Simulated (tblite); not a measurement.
# Run report: C₅H₈OS (charge −1), frequency calculation

- system: C₅H₈OS, charge −1, multiplicity 2
- method: GFN2-xTB harmonic vibrations, gas phase (tblite 0.8.0)

It belongs to a series of runs on one base structure; here: electron added.

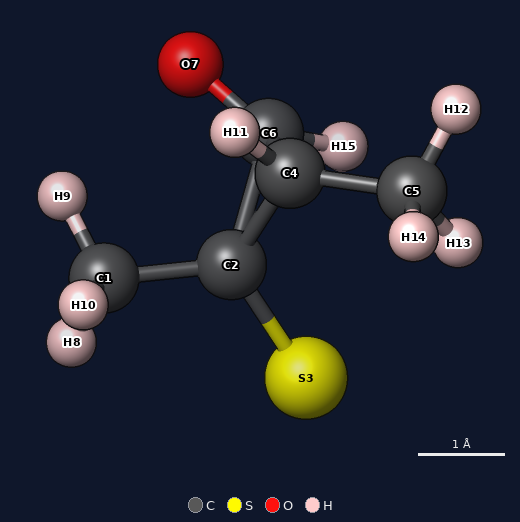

The input geometry (ball-and-stick view, seen at a tilt; atoms are numbered from 1 in the order of the input).

The input:
```
{"job": {"kind": "ir", "xc": "GFN2-xTB", "basis": "xTB"}, "charge": -1, "multiplicity": 2}
C      1.878211     0.058559    -0.905568
C      0.675558    -0.355985    -0.102335
S      0.792530    -1.790046     0.832703
C     -0.652190     0.215532    -0.497643
C     -1.906168    -0.601528    -0.310422
C     -0.072215     0.956090     0.687844
O      0.468172     2.096256     0.629016
H      2.781731    -0.363407    -0.467914
H      1.953741     1.147858    -0.901494
H      1.795733    -0.288935    -1.939689
H     -0.625573     0.787525    -1.424116
H     -2.773705     0.044350    -0.166647
H     -1.793392    -1.243396     0.560895
H     -2.081199    -1.237302    -1.180387
H     -0.445649     0.582419     1.658190
```

The first line tells a small driver script what to run in tblite; the rest is the geometry in Å.

Launched with:
```bash
OMP_NUM_THREADS=1 python <driver script> task.json out
```

Output:
```
mode    cm-1     km/mol
  1     116.5      0.69
  2     143.8      4.01
  3     150.3      7.47
  4     210.1      5.86
  5     226.7      5.22
  6     264.0      7.94
  7     330.7      4.37
  8     349.1     12.63
  9     385.5     14.66
 10     515.7     12.14
 11     534.0     14.95
 12     657.5      0.25
 13     883.8     18.76
 14     919.6     10.42
 15     944.9      7.00
 16    1003.0      8.82
 17    1036.3      5.38
 18    1072.7      7.63
 19    1098.9     10.80
 20    1119.3      5.81
 21    1184.1     14.25
 22    1229.4     34.11
 23    1339.4     10.07
 24    1363.4     35.37
 25    1386.6      9.35
 26    1396.5      2.05
 27    1472.5    286.85
 28    1486.0     26.84
 29    1491.6      4.23
 30    1494.1     29.02
 31    1499.9      0.80
 32    2749.8    142.10
 33    2932.5     64.08
 34    2967.0      9.08
 35    2969.2     50.07
 36    2973.5     86.29
 37    2983.2     93.77
 38    3014.4     37.68
 39    3026.9     26.69
```

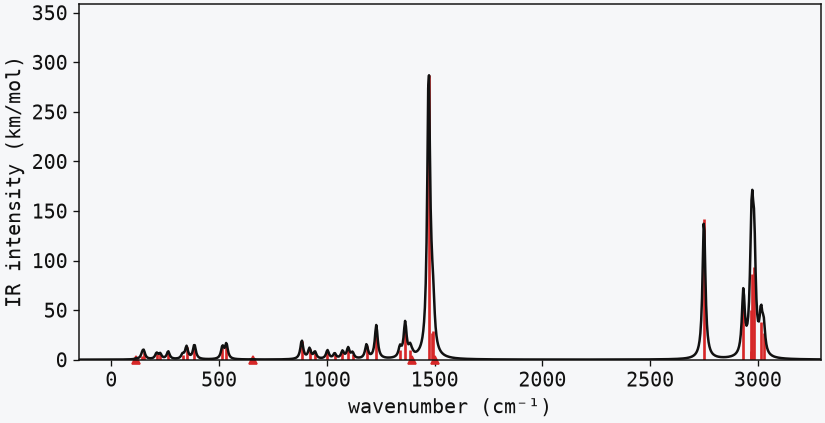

Harmonic infrared spectrum, unscaled: sticks (degenerate modes added up, dark ones marked on the axis) with a Lorentzian envelope of 16 cm⁻¹ full width, scaled to the tallest stick. 39 modes from 116 to 3027 cm⁻¹, none imaginary. The strongest line is at 1472 cm⁻¹ (287 km/mol).

Key numbers:

- outcome: converged
- total energy: −606.1073 eV
- zero-point energy: 72.7970 kcal/mol
- hardware: 1 CPU thread, shared host
- peak memory: 0.18 GiB

Cost: the GFN2-xTB harmonic vibrations run behind this (15 atoms in its input) took 0.34 s on one thread of Arm Neoverse V2. The machine was shared with other jobs.
